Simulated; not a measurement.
# Rb3As4: from a guess to a relaxed structure

Aim: relax a trial structure of Rb3As4 and see where it ends.

Computed with an electronic-structure code (DFT PBE, scalar-relativistic, plane waves, PAW, unless a step's input says otherwise).

## 1. The system as given

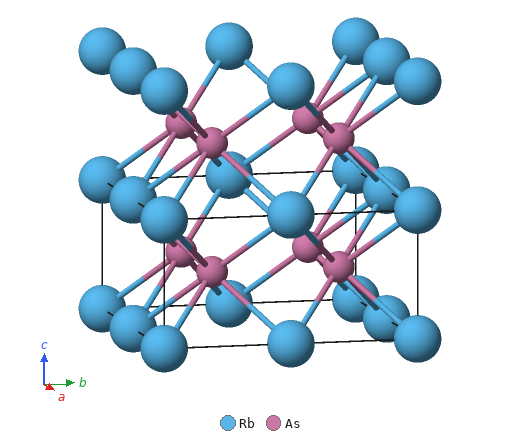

The starting structure, seen slightly off an axis (rubidium blue, arsenic pink). 1×1×2 cells are drawn. Atoms on the faces are drawn again on the opposite ones.

Structure file:

```cif
data_structure
_symmetry_space_group_name_H-M 'P 1'
_symmetry_Int_Tables_number 1
_cell_length_a 8.6903
_cell_length_b 8.6903
_cell_length_c 4.3451
_cell_angle_alpha 90.000
_cell_angle_beta 90.000
_cell_angle_gamma 90.000
_cell_volume 328.15
loop_
_atom_site_label
_atom_site_type_symbol
_atom_site_fract_x
_atom_site_fract_y
_atom_site_fract_z
_atom_site_occupancy
Rb1 Rb 0.00000 0.00000 0.00000 1
Rb2 Rb 0.00000 0.50000 0.00000 1
Rb3 Rb 0.50000 0.00000 0.00000 1
As1 As 0.25000 0.25000 0.50000 1
As2 As 0.25000 0.75000 0.50000 1
As3 As 0.75000 0.25000 0.50000 1
As4 As 0.75000 0.75000 0.50000 1
```

Recipe of the guess: ordered vacancies on the cation sites of caesium chloride (P4/mmm, No. 123). The dimensions are guesses.

## 2. Probe: one point on a coarse mesh

The input, input.yaml:

```yaml
crystal:
  lattice:
    - [8.69027625, 0.0, 0.0]
    - [0.0, 8.69027625, 0.0]
    - [0.0, 0.0, 4.34513813]
  atoms:
    - { symbol: Rb, position: [0.0, 0.0, 0.0] }
    - { symbol: Rb, position: [0.0, 0.5, 0.0] }
    - { symbol: Rb, position: [0.5, 0.0, 0.0] }
    - { symbol: As, position: [0.25, 0.25, 0.5] }
    - { symbol: As, position: [0.25, 0.75, 0.5] }
    - { symbol: As, position: [0.75, 0.25, 0.5] }
    - { symbol: As, position: [0.75, 0.75, 0.5] }
basis:
  ecutwfc: 420
kpoints:
  mp_grid: { grid: [2, 2, 4] }
hamiltonian:
  xc: pbe
scf:
  occupations: { method: gaussian, width: 0.1 }
  lower_state_search: "off"
output:
  forces: true
  stress: true
  eigenvalues: true
```

Launch:

```console
dft run input.yaml --threads 1 --pin off --max-ram 2560MiB --backend cpu --events-out ev --progress --plain --runs-dir out
```

The program printed (excerpt; [...] marks lines left out):

```text
Warning: RAYON_NUM_THREADS=1 ignored (pool sized by the plan → 1); use --threads N
[...]
Pseudopotentials: kind: paw
Pseudopotential: Rb, paw, valence charge 9, recommended cutoff 420 eV (normal), Rb.paw
Pseudopotential: As, paw, valence charge 15, recommended cutoff 420 eV (normal), As.paw
Functional definition: PBE
[...]
Crystal: 7 atoms, lattice volume = 328.149 Å³
Basis set: ecut = 420 eV, 6447 PW (Γ), exchange–correlation on 120×120×60 points (8 copies of the dense FFT grid, shifted against one another)
Bands: 53, of which v1, the nominal top of the filled ones, is band 44 counted from 1 (43 counted from 0)
Symmetry: 16 space group operations
Space group: P4/mmm (ITA 123), of the structure as read, at distance tolerance 6.9e-5 Å
k-points: 9 of 16
[...]
SCF iter   1: F=—  HF=-29221.451270 eV  |F-HF|=—  |Δ(HF+E_count)|=         —  Δρ=2.40e-3  dr2=4.82e-2  ethr=1.77e-3  ⟨swp⟩=10.6  Hψ=1932  notcnv=0  defer=1
[...]
SCF iter   9: F=-29221.448382 eV  HF=-29221.448382 eV  |F-HF|=3.54e-8  |Δ(HF+E_count)|=   2.65e-7  Δρ=2.14e-6  dr2=2.56e-8  ethr=1.15e-10  ⟨swp⟩=11.4  Hψ=1962  notcnv=0
[...]
SCF converged after 9 iterations
Free energy (F): -29221.448382 eV
[...]
E sigma→0 (E₀):  -29221.383476 eV
Entropy (-TS):   -0.129812 eV (-18.545 meV/atom)
Fermi energy:    2.251195 eV
[...]
--- Forces (eV/Å), atoms counted from 1 ---
  atom   1  Rb    -0.00000000     0.00000000    -0.00000000
  atom   2  Rb     0.00000000     0.00000000    -0.00000000
  atom   3  Rb     0.00000000    -0.00000000     0.00000000
  atom   4  As    -0.19128771    -0.19128771     0.00000000
  atom   5  As    -0.19128771     0.19128771     0.00000000
  atom   6  As     0.19128771    -0.19128771    -0.00000000
  atom   7  As     0.19128771     0.19128771    -0.00000000
[...]
--- Stress (GPa, compression-positive) ---
       -2.655447       0.000000       0.000000
        0.000000      -2.655447       0.000000
        0.000000       0.000000      -2.334186
  P = ⅓ Tr σ = -2.5484 GPa (-25.484 kbar)
--- Band table (eV; the first three rows and the last of 9) ---
[...]
```

It took 14 s on 1 thread of Intel Xeon at 2.70GHz, shared host; peak memory 0.55 GiB.

From the probe: pressure -2.5 GPa, largest force 0.27 eV/Å, gap on this mesh none (metal). The relaxation goes to the converged mesh at once.

## 3. Final relaxation

Changes to input.yaml since step 2:

```diff
@@ -16,3 +16,3 @@
 kpoints:
-  mp_grid: { grid: [2, 2, 4] }
+  mp_grid: { grid: [6, 6, 10] }
 hamiltonian:
@@ -21,3 +21,2 @@
   occupations: { method: gaussian, width: 0.1 }
-  lower_state_search: "off"
 output:
@@ -26 +25,10 @@
   eigenvalues: true
+  write_density: true
+  write_potential: true
+  elf: true
+  volumetric_format: npy
+relax:
+  adjacent_minimum: "off"
+  f_tol: 0.01
+  max_steps: 80
+  cell: { stress_tol: 0.05 }
```

Launch:

```console
dft run input.yaml --threads 1 --pin off --max-ram 2560MiB --backend cpu --events-out ev --progress --plain --runs-dir out
```

The program printed:

```text
Warning: RAYON_NUM_THREADS=1 ignored (pool sized by the plan → 1); use --threads N
Engine: dft, x86_64-unknown-linux-gnu
[... 4 set-up lines as earlier in the session ...]
  parameter kappa = 0.804
  parameter beta = 0.06672455060314922
  exchange = pbe_x(kappa = kappa, mu = beta*pi^2/3)
  correlation = pbe_c(beta = beta)
Crystal: 7 atoms, lattice volume = 328.149 Å³
Basis set: ecut = 420 eV, 6447 PW (Γ), exchange–correlation on 120×120×60 points (8 copies of the dense FFT grid, shifted against one another)
Bands: 53, of which v1, the nominal top of the filled ones, is band 44 counted from 1 (43 counted from 0)
[... 2 set-up lines as earlier in the session ...]
k-points: 60 of 360
Non-local potential: Rb, projectors of the file, l = 0: 3, l = 1: 2, l = 2: 2
Non-local potential: As, projectors of the file, l = 0: 2, l = 1: 2, l = 2: 3, l = 3: 1
PAW form: soft (Blöchl's): semilocal exchange-correlation on the pseudo side does not see the compensation charge
PAW one-centre angular grid: Rb, 110 points (default); XC on 64 Gauss nodes
PAW one-centre angular grid: As, 590 points (default); XC on 64 Gauss nodes
Initial density: superposition of atomic densities (neutral atoms: chi_scale 0, normalization atom), corrected by the library's trained network
Initial wavefunctions: pseudopotential atomic-orbital guess
Functional: x = pbe(κ = 0.804, μ = 0.2195149727645171), c = pbe(β = 0.06672455060314922)
SCF iter   1: F=—  HF=-29221.689273 eV  |F-HF|=—  |Δ(HF+E_count)|=         —  Δρ=1.83e-3  dr2=2.43e-2  ethr=1.77e-3  ⟨swp⟩=9.9  Hψ=12804  notcnv=0  defer=25
preconditioner: auto → LDOS  [metal: Δε(μ)=0.002 eV  Ē_g=9.468 eV  σ=0.100 eV  W_gap=0.01  n_scr=70 (ndim 8)  ℏωp=13.1 eV  f_vac=0.105  D(μ)=10.41/eV (n_scr^D=78)  β→1.0]
SCF iter   2: F=—  HF=-29221.688972 eV  |F-HF|=—  |Δ(HF+E_count)|=   3.01e-4  Δρ=9.91e-4  dr2=3.80e-3  ethr=2.79e-5  ⟨swp⟩=2.1  Hψ=4628  notcnv=0  defer=91
SCF iter   3: F=—  HF=-29221.688970 eV  |F-HF|=—  |Δ(HF+E_count)|=   1.81e-6  Δρ=3.10e-4  dr2=8.62e-4  ethr=4.37e-6  ⟨swp⟩=2.0  Hψ=3735  notcnv=0  defer=91
SCF iter   4: F=—  HF=-29221.688870 eV  |F-HF|=—  |Δ(HF+E_count)|=   9.99e-5  Δρ=1.43e-4  dr2=1.59e-4  ethr=9.90e-7  ⟨swp⟩=2.0  Hψ=3705  notcnv=0  defer=91
SCF iter   5: F=—  HF=-29221.688865 eV  |F-HF|=—  |Δ(HF+E_count)|=   5.24e-6  Δρ=4.07e-5  dr2=1.59e-5  ethr=1.83e-7  ⟨swp⟩=2.0  Hψ=5669  notcnv=0  defer=91
SCF iter   6: F=—  HF=-29221.688876 eV  |F-HF|=—  |Δ(HF+E_count)|=   1.08e-5  Δρ=9.68e-6  dr2=4.92e-7  ethr=1.82e-8  ⟨swp⟩=2.1  Hψ=5691  notcnv=0  defer=91
SCF iter   7: F=-29221.688877 eV  HF=-29221.688877 eV  |F-HF|=4.42e-8  |Δ(HF+E_count)|=   5.55e-7  Δρ=3.12e-6  dr2=9.72e-8  ethr=1.15e-10  ⟨swp⟩=17.1  Hψ=25172  notcnv=0
SCF 1 converged in 7 iterations: F = -29221.688877 eV  dr2 = 9.72e-8
relax step   1: F+E_penalty+E_count = -29221.68887659 eV  Δ(F+E_penalty+E_count) = +0.000e0 eV  max|allowed force component| = 7.258e-2 eV/Å  Δτ_max = 0.0000 Å  P = -2.653 GPa  Ω = 328.149 Å³  (7 SCF iters, dr2 threshold 1.00e-7 eV, accepted)
[... from here on, the SCF cycles and remarks between the steps are left out ...]
relax step   2: F+E_penalty+E_count = -29222.13654520 eV  Δ(F+E_penalty+E_count) = -4.477e-1 eV  max|allowed force component| = 2.132e-2 eV/Å  Δτ_max = 0.0156 Å  P = -2.293 GPa  Ω = 299.950 Å³  energy of the carried Pulay correction = +1.007e-3 eV  (7 SCF iters, dr2 threshold 7.00e-7 eV, accepted)
relax step   3: F+E_penalty+E_count = -29222.68796400 eV  Δ(F+E_penalty+E_count) = -5.514e-1 eV  max|allowed force component| = 3.136e-1 eV/Å  Δτ_max = 0.0893 Å  P = -1.462 GPa  Ω = 263.204 Å³  energy of the carried Pulay correction = +2.464e-3 eV  (6 SCF iters, dr2 threshold 7.00e-7 eV, accepted)
relax step   4: F+E_penalty+E_count = -29223.46583173 eV  Δ(F+E_penalty+E_count) = -7.779e-1 eV  max|allowed force component| = 8.275e-1 eV/Å  Δτ_max = 0.1953 Å  P = -1.170 GPa  Ω = 242.083 Å³  energy of the carried Pulay correction = +3.386e-3 eV  (7 SCF iters, dr2 threshold 7.00e-7 eV, accepted)
relax step   5: F+E_penalty+E_count = -29224.69039236 eV  Δ(F+E_penalty+E_count) = -1.225e0 eV  max|allowed force component| = 1.312e0 eV/Å  Δτ_max = 0.1951 Å  P = -1.239 GPa  Ω = 231.304 Å³  energy of the carried Pulay correction = +3.884e-3 eV  (7 SCF iters, dr2 threshold 7.00e-7 eV, accepted)
relax step   6: F+E_penalty+E_count = -29226.20598885 eV  Δ(F+E_penalty+E_count) = -1.516e0 eV  max|allowed force component| = 1.375e0 eV/Å  Δτ_max = 0.1950 Å  P = -0.913 GPa  Ω = 223.316 Å³  energy of the carried Pulay correction = +4.266e-3 eV  (7 SCF iters, dr2 threshold 7.00e-7 eV, accepted)
relax step   7: F+E_penalty+E_count = -29227.42216038 eV  Δ(F+E_penalty+E_count) = -1.216e0 eV  max|allowed force component| = 7.766e-1 eV/Å  Δτ_max = 0.1904 Å  P = +0.959 GPa  Ω = 216.260 Å³  energy of the carried Pulay correction = +4.612e-3 eV  (7 SCF iters, dr2 threshold 7.00e-7 eV, accepted)
relax step   8: F+E_penalty+E_count = -29227.72954325 eV  Δ(F+E_penalty+E_count) = -3.074e-1 eV  max|allowed force component| = 1.011e0 eV/Å  Δτ_max = 0.1941 Å  P = +3.412 GPa  Ω = 227.327 Å³  energy of the carried Pulay correction = +4.073e-3 eV  (7 SCF iters, dr2 threshold 7.00e-7 eV, accepted)
relax step   9: F+E_penalty+E_count = -29227.98552183 eV  Δ(F+E_penalty+E_count) = -2.560e-1 eV  max|allowed force component| = 2.567e-1 eV/Å  Δτ_max = 0.0375 Å  P = -0.956 GPa  Ω = 259.811 Å³  energy of the carried Pulay correction = +2.608e-3 eV  (7 SCF iters, dr2 threshold 7.00e-7 eV, accepted)
relax step  10: F+E_penalty+E_count = -29228.11209837 eV  Δ(F+E_penalty+E_count) = -1.266e-1 eV  max|allowed force component| = 2.474e-1 eV/Å  Δτ_max = 0.0987 Å  P = +0.234 GPa  Ω = 236.870 Å³  energy of the carried Pulay correction = +3.625e-3 eV  (7 SCF iters, dr2 threshold 7.00e-7 eV, accepted)
relax step  11: F+E_penalty+E_count = -29228.20904247 eV  Δ(F+E_penalty+E_count) = -9.694e-2 eV  max|allowed force component| = 1.438e-1 eV/Å  Δτ_max = 0.0198 Å  P = +0.525 GPa  Ω = 243.256 Å³  energy of the carried Pulay correction = +3.333e-3 eV  (6 SCF iters, dr2 threshold 7.00e-7 eV, accepted)
relax step  12: F+E_penalty+E_count = -29228.22868924 eV  Δ(F+E_penalty+E_count) = -1.965e-2 eV  max|allowed force component| = 5.632e-2 eV/Å  Δτ_max = 0.0233 Å  P = +0.178 GPa  Ω = 245.782 Å³  energy of the carried Pulay correction = +3.220e-3 eV  (6 SCF iters, dr2 threshold 7.00e-7 eV, accepted)
relax step  13: F+E_penalty+E_count = -29228.23079437 eV  Δ(F+E_penalty+E_count) = -2.105e-3 eV  max|allowed force component| = 8.339e-4 eV/Å  Δτ_max = 0.0107 Å  P = +0.003 GPa  Ω = 246.782 Å³  energy of the carried Pulay correction = +3.175e-3 eV  (5 SCF iters, dr2 threshold 1.98e-7 eV, accepted)
relax step  14: F+E_penalty+E_count = -29228.23302864 eV  Δ(F+E_penalty+E_count) = -2.234e-3 eV  max|allowed force component| = 6.441e-4 eV/Å  Δτ_max = 0.0000 Å  P = +0.027 GPa  Ω = 246.782 Å³  stress off target by 9.87e-2 GPa  SCF on the basis re-selected at this cell (its energy is not comparable with the rows above)  (7 SCF iters)
relax step  15: F+E_penalty+E_count = -29228.23336784 eV  Δ(F+E_penalty+E_count) = -3.392e-4 eV  max|allowed force component| = 2.560e-4 eV/Å  Δτ_max = 0.0039 Å  P = +0.010 GPa  Ω = 246.997 Å³  energy of the carried Pulay correction = -1.398e-5 eV  (5 SCF iters, dr2 threshold 2.43e-8 eV, accepted)
relax step  16: F+E_penalty+E_count = -29228.23338137 eV  Δ(F+E_penalty+E_count) = -1.353e-5 eV  max|allowed force component| = 2.744e-4 eV/Å  Δτ_max = 0.0000 Å  P = +0.010 GPa  Ω = 246.997 Å³  stress off target by 1.26e-2 GPa  SCF on the basis re-selected at this cell (its energy is not comparable with the rows above)  (5 SCF iters)
basis re-selected at this cell: Δ(F+E_penalty+E_count) = -1.353e-5 eV, ΔP = +0.000 GPa vs the last step (what re-selecting the basis moved, of the pressure what is left beyond the Pulay correction that the steps carried, after the strain that the cell walked since its last selection, with what the two solves' SCF thresholds leave and, on support functions, any second-order correction that the steps lacked; it is no measure of the basis error at this ecutwfc). This SCF's stress stands 1.26e-2 GPa from its target on what of the cell is left free (relax.cell.stress_tol is 5.00e-2 GPa) and its largest allowed force component is 2.74e-4 eV/Å (relax.f_tol is 1.00e-2 eV/Å): within both
SCF converged after 5 iterations
Free energy (F): -29228.233381 eV
Harris-Foulkes:  -29228.233381 eV  (|F-HF|=2.98e-10)
Internal energy: -29228.212292 eV  (E = F + TS)
E sigma→0 (E₀):  -29228.222837 eV
Entropy (-TS):   -0.021089 eV (-3.013 meV/atom)
Fermi energy:    6.236751 eV
--- Per-component energies (eV) ---
  E_band       = -1400.497237
  E_kinetic    = 988.549360
  E_local      = -11468.058627  (includes V_loc(G=0)·N_el)
  E_nonlocal   = -2162.631635
  E_hartree    = 5575.489600
  E_xc         = -707.812406
  E_vxc        = -726.508017  (∫ρ·V_xc dr)
  E_paw        = -15194.671552  (= ΣΔE_a)
  E_vpaw       = 817.172386  (= ΣTr[D̂ρ^β])
  E_aug_tail   = 0.000028  (compensation charges beyond the density's cutoff)
  E_ewald      = -6259.077058
  E_smearing   = -0.021089  (= −TS)
  E_closure    = 0.000000  (closes the sum)
  Σ components = -29228.233381   (vs F -29228.233381, Δ=0.00e0)
--- Forces (eV/Å), atoms counted from 1 ---
  atom   1  Rb     0.00000000     0.00000000     0.00000000
  atom   2  Rb    -0.00000000    -0.00000000     0.00000000
  atom   3  Rb    -0.00000000     0.00000000    -0.00000000
  atom   4  As    -0.00027438    -0.00027438    -0.00000000
  atom   5  As    -0.00027438     0.00027438    -0.00000000
  atom   6  As     0.00027438    -0.00027438     0.00000000
  atom   7  As     0.00027438     0.00027438     0.00000000
  max |Σ_I F_I| component: 3.25e-19 eV/Å
--- Stress (GPa, compression-positive) ---
        0.008619      -0.000000      -0.000000
       -0.000000       0.008619      -0.000000
       -0.000000      -0.000000       0.012580
  P = ⅓ Tr σ = 0.0099 GPa (0.099 kbar)
--- Band table (eV; the first three rows and the last of 60) ---
  k-point 0: bands = ["-29.5975", "-29.5475", "-29.5323", "-29.5323", "-29.5062", "-29.5062", "-29.4731", "-29.4472", "-29.4339", "-29.4339", "-29.4311", "-29.4161", "-29.4143", "-29.4065", "-29.3879", "-29.3879", "-29.3754", "-29.3665", "-29.3665", "-29.3512", "-22.9020", "-21.6952", "-21.6941", "-7.2609", "-7.2609", "-6.8929", "-6.8438", "-5.8698", "-5.8698", "-5.8032", "-5.7867", "-5.7828", "-5.7828", "-4.1510", "-4.1510", "-1.7600", "1.6310", "1.8443", "3.6424", "3.9313", "3.9313", "5.0725", "5.0725", "7.2799", "7.2843", "8.2404", "8.3133", "8.3133", "8.6280", "8.7377", "9.7394", "9.7843", "9.9148"]
[... 3 lines left out ...]
--- Relaxed structure (14 steps of the walk, 14 accepted, 2 SCFs on fresh bases) ---
  F+E_penalty+E_count = -29228.23338137 eV   max|allowed force component| = 2.744e-4 eV/Å   (the final SCF, on the basis selected at the relaxed cell)
  cell:  # Å, volume = 246.9972 Å³
    - [7.0583205486567735, -2.2445307008786797e-33, 8.037754570215082e-34]
    - [4.549724393672999e-33, 7.0583205486567735, -8.151589538664125e-35]
    - [-2.4492729832425904e-33, -4.075794774022125e-35, 4.957802377087301]
  atoms:
    - { symbol: Rb, position: [-3.9210405332020395e-19, -1.5113828964342386e-18, 3.908973205751334e-34] }
    - { symbol: Rb, position: [-3.9210405332020346e-19, 0.5, -3.0671060471102927e-35] }
    - { symbol: Rb, position: [0.5, -1.5113828964342394e-18, -1.4445096787046513e-34] }
    - { symbol: As, position: [0.32489462592592677, 0.32489462592592677, 0.5] }
    - { symbol: As, position: [0.3248946259259268, 0.6751053740740734, 0.5] }
    - { symbol: As, position: [0.6751053740740733, 0.3248946259259268, 0.5] }
    - { symbol: As, position: [0.6751053740740733, 0.6751053740740734, 0.5] }
```

Wall time 28 min (1 thread of Intel Xeon at 2.70GHz, shared host); peak memory 1 GiB.

Relaxation path:

```csv
step,energy from step 1 (eV/cell),largest force component (eV/Å),pressure (GPa),volume (Å³)
1,0.0000,0.0726,-2.65,328.15
2,-0.4477,0.0213,-2.29,299.95
3,-0.9991,0.3136,-1.46,263.20
4,-1.7770,0.8275,-1.17,242.08
5,-3.0015,1.3122,-1.24,231.30
6,-4.5171,1.3747,-0.91,223.32
7,-5.7333,0.7766,0.96,216.26
8,-6.0407,1.0105,3.41,227.33
9,-6.2966,0.2567,-0.96,259.81
10,-6.4232,0.2474,0.23,236.87
11,-6.5202,0.1438,0.52,243.26
12,-6.5398,0.0563,0.18,245.78
13,-6.5419,0.0008,0.00,246.78
14,-6.5442,0.0006,0.03,246.78
15,-6.5445,0.0003,0.01,247.00
16,-6.5445,0.0003,0.01,247.00
```

Step 1 is the start. Steps 14, 16 each repeat the geometry before them on a plane-wave basis chosen anew, so the energy can jump there without any move.

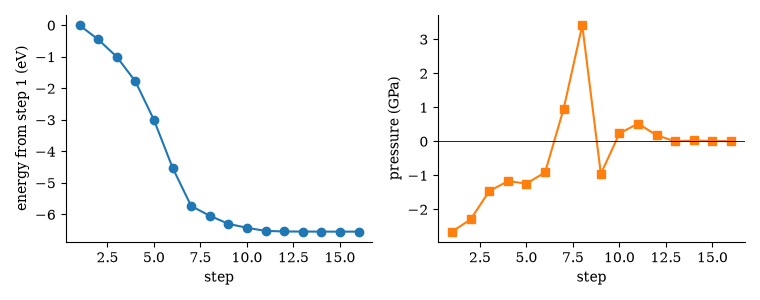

Energy and pressure along the relaxation.

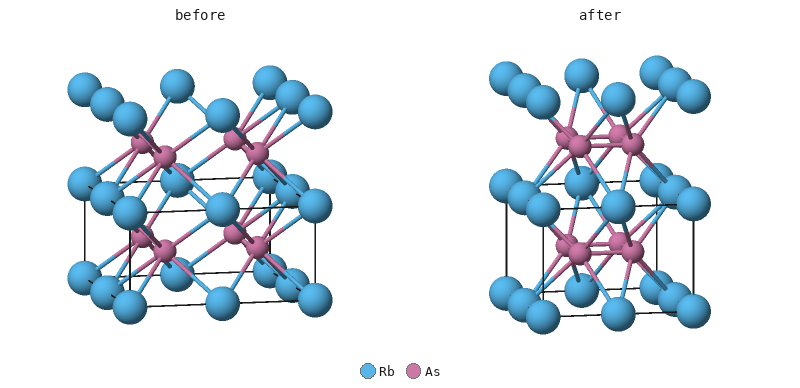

The structure before (left) and after (right) the relaxation, drawn at the same scale.

|  | before | after | change |
| --- | --- | --- | --- |
| a (Å) | 8.690 | 7.058 | -18.8 % |
| b (Å) | 8.690 | 7.058 | -18.8 % |
| c (Å) | 4.345 | 4.958 | +14.1 % |
| volume (Å³/atom) | 46.88 | 35.29 | -24.7 % |
| shortest distance (Å) | 3.763 | 2.472 | -34.3 % |
| space group (0.01 Å) | P4/mmm | P4/mmm | same |

Forces and stress were held to the start's 16 operations: a distortion of lower symmetry was not tested.

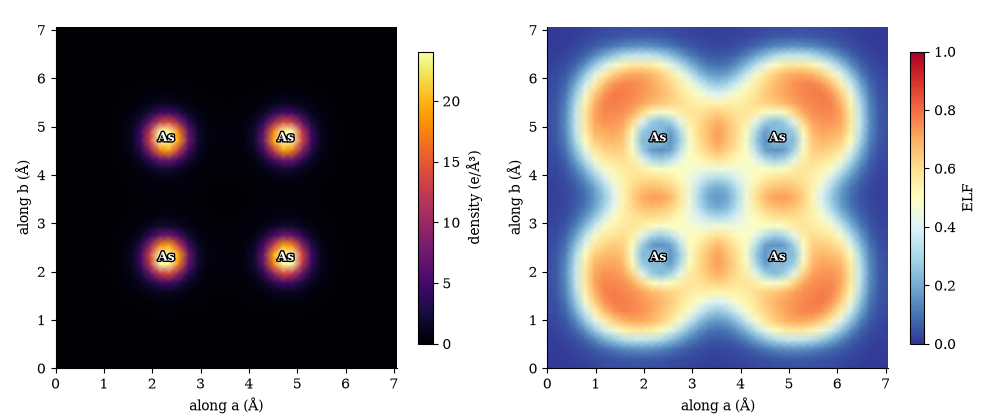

Density (left) and ELF (right) in a lattice plane of the grid's cell (edges 7.06 and 7.06 Å, at 0.500 of the third edge), which holds As. Only atoms in the plane are labelled; the density scale stops at 24.08 e/Å³. Both are smooth fields of the valence electrons: close to the nuclei they are not physical.

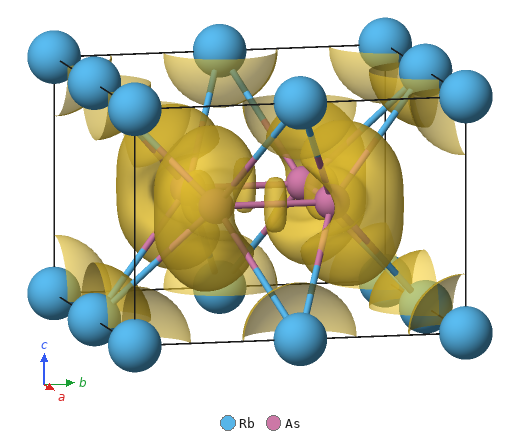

Surface of ELF = 0.66, drawn in one cell.

The highest ELF values outside the cores: 0.87 beside As, off the lines to its neighbours, 1.3 Å from As; 0.72 on the As–As line, 1.2 Å from As.

(Part 1 of 2 ends here.)
